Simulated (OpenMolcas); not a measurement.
# C2H2Se (selenoketene) at 6 levels

Wanted: a comparison of 6 runs (B3LYP/6-31G*, PBE0/def2-SVP, SVWN5/aug-cc-pVDZ, MP2/aug-cc-pVDZ, CPF/ANO-S-MB, RI-MP2/3-21G) of C2H2Se (selenoketene). 

The results are computed with OpenMolcas 26.06.

7 further runs of the same task are left out: 2 that didn't finish, 5 set aside as unsound or not needed.

## (1) The molecule

The species is C2H2Se (5 atoms), meant as a singlet with charge 0. As SMILES, `C=C=[Se]`. The shape comes from GFN2-xTB, which is rough for such elements, and wasn't checked as a minimum.

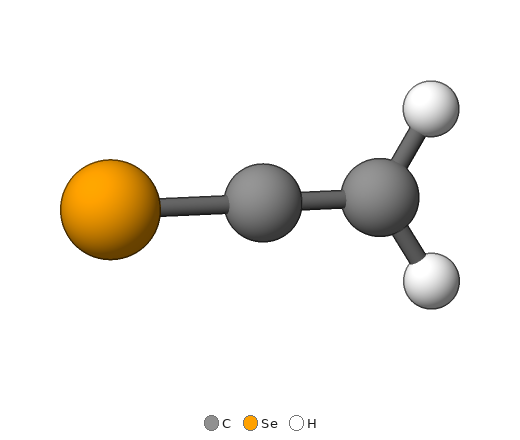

The structure, seen from a chosen angle (carbon grey, selenium orange, hydrogen white).

## (2) Energy and forces at B3LYP/6-31G(d) (spherical functions) (run 1)

mol.input reads:

```
* C2H2Se Kohn-Sham DFT
&GATEWAY
BasLib=$CurrDir
Coord
5
angstrom
C        0.438510      -0.419120      -0.162950
C       -0.464620       0.445810       0.171390
Se      -1.642020       1.573210       0.611440
H        1.307760      -0.142890      -0.736560
H        0.360360      -1.457000       0.116680
Basis=6-31Gs
Group=NoSym
&SEWARD
GridInput
Grid=UltraFine
End of Grid
&SCF
KSDFT=B3LYP
Thresholds=1e-10 1e-07 1e-07 1e-05
PrOrbitals=1 1
&ALASKA
```

The basis set 6-31G* is read from a file made from the Basis Set Exchange's data (not shown).

On the command line:

```
$ export MOLCAS_MEM=1860
$ pymolcas mol.input > mol.log
```

Output:

```text
--- Start Module: gateway ---
[...]
--- Stop Module: gateway /rc=_RC_ALL_IS_WELL_ ---
[...]
      Basis functions           64
[...]
--- Start Module: scf ---
[...]
       Convergence after  14 Iterations
[...]
::    Total KS-DFT energy                           -2478.6415925505
[...]
      Total spin, S                                     0.0000000000
[...]
      Total electronic charge=   48.000000
      Total            charge=   -0.000000
[...]
      Dipole Moment (debye):
      Origin of the operator (angstrom)=   -1.2258    1.1747    0.4563
                   X=  8.9955E-01               Y= -8.6321E-01               Z= -3.3443E-01           Total=  1.2908E+00
      Quadrupole Moment (debye*angstrom):
[...]
--- Stop Module: scf /rc=_RC_ALL_IS_WELL_ ---
[...]
--- Start Module: alaska ---
[...]
 *              Molecular gradients               *
 **************************************************
  Irreducible representation: a
 ------------------------------------------------------------------------------------------
                              X                       Y                       Z
 ------------------------------------------------------------------------------------------
  C1               -9.39482649631884E-03    9.35555541524380E-03    3.53608169882813E-03
  C2                1.02275155345843E-03   -1.14632568105755E-03   -5.04427776401251E-04
  SE3               1.21207453963628E-02   -1.15989036386708E-02   -4.44734566078075E-03
  H4               -5.65595172491751E-03   -3.60036561902322E-03    4.12498553079610E-03
  H5                1.90728127139356E-03    6.99003952349297E-03   -2.70929379243634E-03
 ------------------------------------------------------------------------------------------
--- Stop Module: alaska /rc=_RC_ALL_IS_WELL_ ---
[...]
```

It took 15 s on 1 thread of Arm Neoverse V1, shared host; peak memory 0.4 GiB.

## (3) Energy and gradient at PBE0/def2-SVP (run 2)

mol.inp reads:

```
&gateway
baslib = $CurrDir
basisset
C.def2-SVP....
C1 0.438510 -0.419120 -0.162950 angstrom
C2 -0.464620 0.445810 0.171390 angstrom
End of Basis
basisset
Se.def2-SVP....
Se3 -1.642020 1.573210 0.611440 angstrom
End of Basis
basisset
H.def2-SVP....
H4 1.307760 -0.142890 -0.736560 angstrom
H5 0.360360 -1.457000 0.116680 angstrom
End of Basis
&seward
gridinput
Grid=UltraFine
End of Grid
&scf
ksdft = PBE0
thresholds = 1e-10 1e-07 1e-07 1e-05
prorbitals = 1 2
&alaska
```

The basis set def2-SVP is read from a file made from the Basis Set Exchange's data (not shown).

On the command line:

```
$ export MOLCAS_MEM=1860
$ pymolcas mol.inp > mol.log
```

Output:

```text
--- Start Module: gateway ---
[...]
--- Stop Module: gateway /rc=_RC_ALL_IS_WELL_ ---
[...]
      Basis functions           70
[...]
--- Start Module: scf ---
[...]
       Convergence after  14 Iterations
[...]
::    Total KS-DFT energy                           -2478.1741080783
[...]
      Total spin, S                                     0.0000000000
[...]
      Total electronic charge=   48.000000
      Total            charge=   -0.000000
[...]
      Dipole Moment (debye):
      Origin of the operator (angstrom)=   -1.2258    1.1747    0.4563
                   X=  7.2240E-01               Y= -6.9369E-01               Z= -2.6780E-01           Total=  1.0367E+00
      Quadrupole Moment (debye*angstrom):
[...]
--- Stop Module: scf /rc=_RC_ALL_IS_WELL_ ---
[...]
--- Start Module: alaska ---
[...]
 *              Molecular gradients               *
 **************************************************
  Irreducible representation: a
 ------------------------------------------------------------------------------------------
                              X                       Y                       Z
 ------------------------------------------------------------------------------------------
  C1               -7.23111094947981E-03    7.26592933052395E-03    2.73358150961034E-03
  C2                9.07829815346695E-03   -8.84958996968344E-03   -3.51236674262490E-03
  SE3               5.01456877734086E-03   -4.79169548000513E-03   -1.79339706069825E-03
  H4               -9.71512643985051E-03   -5.55802466972866E-03    6.95242845264987E-03
  H5                2.85337045861461E-03    1.19333807889470E-02   -4.38024615891963E-03
 ------------------------------------------------------------------------------------------
--- Stop Module: alaska /rc=_RC_ALL_IS_WELL_ ---
[...]
```

Run time: 15 s. Hardware: 1 thread of Arm Neoverse V1, shared host; peak memory 0.41 GiB.

Runs 3 to 5 aren't shown in full; the table further down has their settings and results.

## (4) The energy at RI-MP2/3-21G (RICD fitting) (run 6)

test.inp reads:

```
>>> EXPORT MOLCAS_PRINT=2

&gateway
 basisset
 C.3-21G....
 C1 0.438510 -0.419120 -0.162950 angstrom
 C2 -0.464620 0.445810 0.171390 angstrom
 End of Basis
 basisset
 Se.3-21G....
 Se3 -1.642020 1.573210 0.611440 angstrom
 End of Basis
 basisset
 H.3-21G....
 H4 1.307760 -0.142890 -0.736560 angstrom
 H5 0.360360 -1.457000 0.116680 angstrom
 End of Basis
 ricd

&seward

&scf
 prorbitals = 0

&mbpt2
 frozen = 11
```

On the command line:

```
$ export MOLCAS_MEM=1860
$ pymolcas test.inp > test.log
```

Output:

```text
--- Start Module: gateway ---
[...]
--- Stop Module: gateway /rc=_RC_ALL_IS_WELL_ ---
[...]
      Basis functions           45
[...]
--- Start Module: scf ---
[...]
       Convergence after  11 Iterations
[...]
::    Total SCF energy                              -2464.8972369563
[...]
      Total spin, S                                     0.0000000000
[...]
      Total electronic charge=   48.000000
      Total            charge=   -0.000000
[...]
      Dipole Moment (debye):
      Origin of the operator (angstrom)=   -1.2258    1.1747    0.4563
                   X=  1.2563E+00               Y= -1.2051E+00               Z= -4.6725E-01           Total=  1.8025E+00
      Quadrupole Moment (debye*angstrom):
[...]
--- Stop Module: scf /rc=_RC_ALL_IS_WELL_ ---
--- Start Module: mbpt2 ---
[...]
WARNING!
Default frozen orbitals as non valence orbitals is overwritten by user input.
Default values:  17
[...]
       Reference weight ( Cref**2 )         =        0.89724
::    Total MBPT2 energy                            -2465.1283243278
[...]
--- Stop Module: mbpt2 /rc=_RC_ALL_IS_WELL_ ---
[...]
```

Wall time 1.9 s (1 thread of Arm Neoverse V1, shared host); peak memory 0.25 GiB.

## (5) Overview of the runs

| run | level | task | integration grid | energy (Eh) | dipole moment (D) of the reference | HOMO energy (eV) | LUMO energy (eV) | wall time |
| --- | --- | --- | --- | --- | --- | --- | --- | --- |
| 1 | B3LYP/6-31G* (spherical functions) | gradient | UltraFine | -2478.641593 | 1.29 | -6.03 | -2.32 | 15 s |
| 2 | PBE0/def2-SVP | gradient | UltraFine | -2478.174108 | 1.04 | -6.35 | -2.26 | 15 s |
| 3 | SVWN5/aug-cc-pVDZ | gradient | UltraFine | -2474.756170 | 1.01 | -5.58 | -3.39 | 31 s |
| 4 | MP2/aug-cc-pVDZ | energy | – | -2477.065111 | 1.77 | -8.67 | 0.94 | 11 s |
| 5 | CPF/ANO-S-MB | energy | – | -2476.625606 | 0.01 | -10.49 | -0.34 | 2.7 s |
| 6 | RI-MP2/3-21G (RICD fitting) | energy | – | -2465.128324 | 1.80 | -8.37 | 1.63 | 1.9 s |

## (6) What came out

| quantity | value |
| --- | --- |
| run 6: total energy | -2465.12832 Eh |
| run 6: dipole moment (mean-field density) | 1.80 D |
| run 6: HOMO energy (Hartree–Fock orbitals) | -8.37 eV |
| run 6: LUMO energy (Hartree–Fock orbitals) | 1.63 eV |
| run 6: HOMO–LUMO gap (Hartree–Fock orbitals) | 10.00 eV |
| run 6: correlation energy (11 core orbitals frozen) | -231.1 mEh |

Over runs 1, 2, 3 the dipole moment (its size) runs from 1.01 D (SVWN5/aug-cc-pVDZ) to 1.29 D (B3LYP/6-31G*). The two ends differ in method and basis. Over runs 1, 2, 3 the HOMO–LUMO gap runs from 2.19 eV (SVWN5/aug-cc-pVDZ) to 4.09 eV (PBE0/def2-SVP). Totals of different functionals can't be ranked against each other. In run 5 the basis is minimal, so the values are rough. All runs together took 77 s, the longest 31 s.
